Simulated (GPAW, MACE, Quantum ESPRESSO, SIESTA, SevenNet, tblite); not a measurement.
**Other levels on twisted 2H-WS2 double bilayer, 38.21° (84 atoms)**

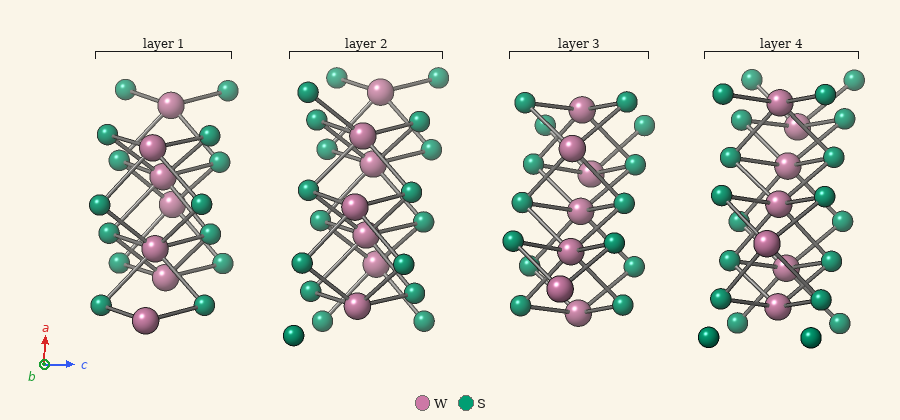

The cell (tungsten pink, sulfur teal). Bonds to atoms that aren't drawn are left out. Some periodic images of atoms are drawn too.

The cell holds 84 atoms: 28 W and 56 S. Its edges and angles: a = 8.347 Å, b = 8.347 Å, c = 38.210 Å, α = 90.0°, β = 90.0°, γ = 120.0°. It derives from WS2 (2H-WS2). 2H-WS2 (a = 3.155 Å) under 2H-WS2 (a = 3.155 Å), double bilayer, commensurate cell of 7 unit cells a layer, twist 38.21 deg; facing planes 3.15, 3.36, 3.14 Å apart; 16 Å of vacuum; layers as built, displaced by a Gaussian of 0.01 Å. Then every atom was moved at random, 0.02 Å r.m.s. a Cartesian component. Regions: layer 1, 21 atoms (7 W and 14 S); layer 2, 21 atoms (7 W and 14 S); layer 3, 21 atoms (7 W and 14 S); layer 4, 21 atoms (7 W and 14 S). Vacuum lies along c.

Geometry: as built.

The reference, a calculation:

| Quantity | Value |
| --- | --- |
| method | Kohn-Sham DFT, PBE, SSSP efficiency 1.3.0 pseudopotentials, plane waves (Quantum ESPRESSO 7.5); sssp-pbe-1.3.0-efficiency, cutoffs 45/360 Ry, Γ point |
| r.m.s. force component | 0.5514 eV/Å |
| longest force | 2.058 eV/Å |
| gap (highest filled to lowest empty level) | 1.484 eV |
| time | 15 min on 4 MPI ranks of Arm Neoverse V2, shared host |
| CPU time | 58 min |

Runs, in no order:
A. GPAW PBE, LCAO dzp, h 0.2 Å: Kohn-Sham DFT, PBE, PAW, atomic orbitals (dzp)
B. GPAW LDA, LCAO dzp, h 0.2 Å: Kohn-Sham DFT, LDA, PAW, atomic orbitals (dzp)
C. QE PBE, sssp-1.3.0-efficiency, 25/200 Ry: Kohn-Sham DFT, PBE, SSSP efficiency 1.3.0 pseudopotentials, plane waves
D. GPAW PBE, LCAO sz(dzp), h 0.2 Å: Kohn-Sham DFT, PBE, PAW, atomic orbitals (sz(dzp))
E. SIESTA PBE, SZ, shift 0.01 Ry, mesh 300 Ry: Kohn-Sham DFT, PBE, PseudoDojo 0.4.1 norm-conserving pseudopotentials (converted to PSML), numerical atomic orbitals (SZ), diagonalisation

Q: Order them from the smallest to the largest r.m.s. force difference.

C, B, A, E, D.

| run | Δ force, r.m.s. (meV/Å) | share of r.m.s. force (%) | CPU time |
| --- | --- | --- | --- |
| C. QE PBE, sssp-1.3.0-efficiency, 25/200 Ry | 10.1 | 1.84 | 26 min |
| B. GPAW LDA, LCAO dzp, h 0.2 Å | 119 | 21.6 | – |
| A. GPAW PBE, LCAO dzp, h 0.2 Å | 178 | 32.3 | – |
| E. SIESTA PBE, SZ, shift 0.01 Ry, mesh 300 Ry | 771 | 140 | – |
| D. GPAW PBE, LCAO sz(dzp), h 0.2 Å | 1091 | 198 | – |

The electronic-structure runs sample only Γ, in a cell whose shortest periodic width is 7 Å.

[Hosts, paths, dates, database ids (printed as entryN), source tags and the programs' standing remarks are cut or masked in the printed files.]
